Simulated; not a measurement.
# FeOsC4N4: a trial structure relaxed

Aim: relax a trial structure of FeOsC4N4 and see where it ends.

Program: an electronic-structure code. Level of theory: DFT PBE, scalar-relativistic, plane waves, PAW. These are calculated values, not measurements.

## (1) Starting point

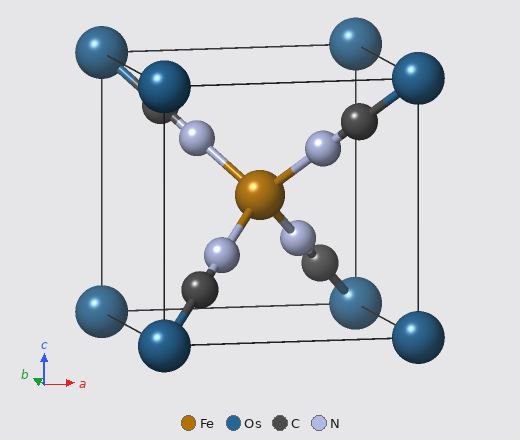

Start, viewed slightly off an axis; iron orange, osmium blue, carbon dark grey, nitrogen light blue. Atoms on the faces are drawn again on the opposite ones.

Structure file:

```xyz
10
Lattice="5.8844 0.0000 0.0000 0.0000 5.8844 0.0000 0.0000 0.0000 5.8844" Properties=species:S:1:pos:R:3 pbc="T T T"
Fe    2.9422    2.9422    2.9422
Os    0.0000    0.0000    0.0000
C     1.0947    1.0947    1.0947
C     1.0947    4.7897    4.7897
C     4.7897    1.0947    4.7897
C     4.7897    4.7897    1.0947
N     1.7702    1.7702    1.7702
N     1.7702    4.1142    4.1142
N     4.1142    1.7702    4.1142
N     4.1142    4.1142    1.7702
```

The cell is invented: two interpenetrating cyanide-bridged diamond nets (P-43m, No. 215). Lengths come from tabulated atomic sizes and are only a guess.

## (2) A first look at the guess

input.yaml

```yaml
crystal:
  lattice:
    - [5.88435394, 0.0, 0.0]
    - [0.0, 5.88435394, 0.0]
    - [0.0, 0.0, 5.88435394]
  atoms:
    - { symbol: Fe, position: [0.5, 0.5, 0.5], spin: 4.0 }
    - { symbol: Os, position: [0.0, 0.0, 0.0], spin: 1.0 }
    - { symbol: C, position: [0.18602826, 0.18602826, 0.18602826] }
    - { symbol: C, position: [0.18602826, 0.81397174, 0.81397174] }
    - { symbol: C, position: [0.81397174, 0.18602826, 0.81397174] }
    - { symbol: C, position: [0.81397174, 0.81397174, 0.18602826] }
    - { symbol: "N", position: [0.30082418, 0.30082418, 0.30082418] }
    - { symbol: "N", position: [0.30082418, 0.69917582, 0.69917582] }
    - { symbol: "N", position: [0.69917582, 0.30082418, 0.69917582] }
    - { symbol: "N", position: [0.69917582, 0.69917582, 0.30082418] }
basis:
  ecutwfc: 420
kpoints:
  mp_grid: { grid: [4, 4, 4] }
hamiltonian:
  xc: pbe
scf:
  occupations: { method: gaussian, width: 0.1 }
  lower_state_search: "off"
output:
  forces: true
  stress: true
  eigenvalues: true
  populations: true
magnetization:
  spin_polarized: true
```

Started as:

```sh
dft run input.yaml --threads 1 --pin off --max-ram 2560MiB --backend cpu --events-out ev --progress --plain --runs-dir out
```

Standard output, cut to the lines that bear on the results:

```text
Warning: RAYON_NUM_THREADS=1 ignored (pool sized by the plan → 1); use --threads N
[...]
Pseudopotentials: kind: paw
Pseudopotential: Fe, paw, valence charge 16, recommended cutoff 420 eV (normal), Fe.paw
Pseudopotential: Os, paw, valence charge 16, recommended cutoff 420 eV (normal), Os.paw
Pseudopotential: C, paw, valence charge 4, recommended cutoff 420 eV (normal), C.paw
Pseudopotential: N, paw, valence charge 5, recommended cutoff 420 eV (normal), N.paw
Functional definition: PBE
[...]
Crystal: 10 atoms, lattice volume = 203.749 Å³
Basis set: ecut = 420 eV, 3911 PW (Γ), exchange–correlation on 80×80×80 points (8 copies of the dense FFT grid, shifted against one another)
[...]
  atom   7  N      1.73690467     1.73690467     1.73690467
  atom   8  N      1.73690467    -1.73690467    -1.73690467
[...]
--- Stress (GPa, compression-positive) ---
        1.466719       0.000000       0.000000
        0.000000       1.466719       0.000000
       -0.000000       0.000000       1.466719
  P = ⅓ Tr σ = 1.4667 GPa (14.667 kbar)
--- Band table (eV; the first three rows and the last of 20) ---
[...]
--- Löwdin populations: 10 sites ---
  site symbol       q [e]    m [muB]
     0     Fe     14.7846     3.4578
     1     Os     14.9834    -0.6212
     2      C      4.0921    -0.1131
     3      C      4.0921    -0.1131
     4      C      4.0921    -0.1131
     5      C      4.0921    -0.1131
     6      N      5.3057    -0.0779
     7      N      5.3057    -0.0779
     8      N      5.3057    -0.0779
     9      N      5.3057    -0.0779
  spilling = 0.009422 (of n_electrons = 68.000000)
```

Wall time 16 s (1 thread of Intel Xeon 6975P-C (Granite Rapids), shared host); peak memory 0.53 GiB.

By site:

| atom | moment in the atom's sphere (μB) | Löwdin electrons |
| --- | --- | --- |
| Fe1 | 3.20 | 14.78 |
| Os2 | -0.30 | 14.98 |
| C3 | 0.00 | 4.09 |
| C4 | 0.00 | 4.09 |
| C5 | 0.00 | 4.09 |
| C6 | 0.00 | 4.09 |
| N7 | -0.04 | 5.31 |
| N8 | -0.04 | 5.31 |
| N9 | -0.04 | 5.31 |
| N10 | -0.04 | 5.31 |

The Löwdin counts miss 0.64 of the 68 electrons, which the atomic orbitals do not span, so they are no charges.

Read-out: pressure 1.5 GPa, largest force 3.01 eV/Å, gap on this mesh none (metal). A guess like this is first relaxed loosely on the coarse mesh.

(Continued in part 2 of 4.)
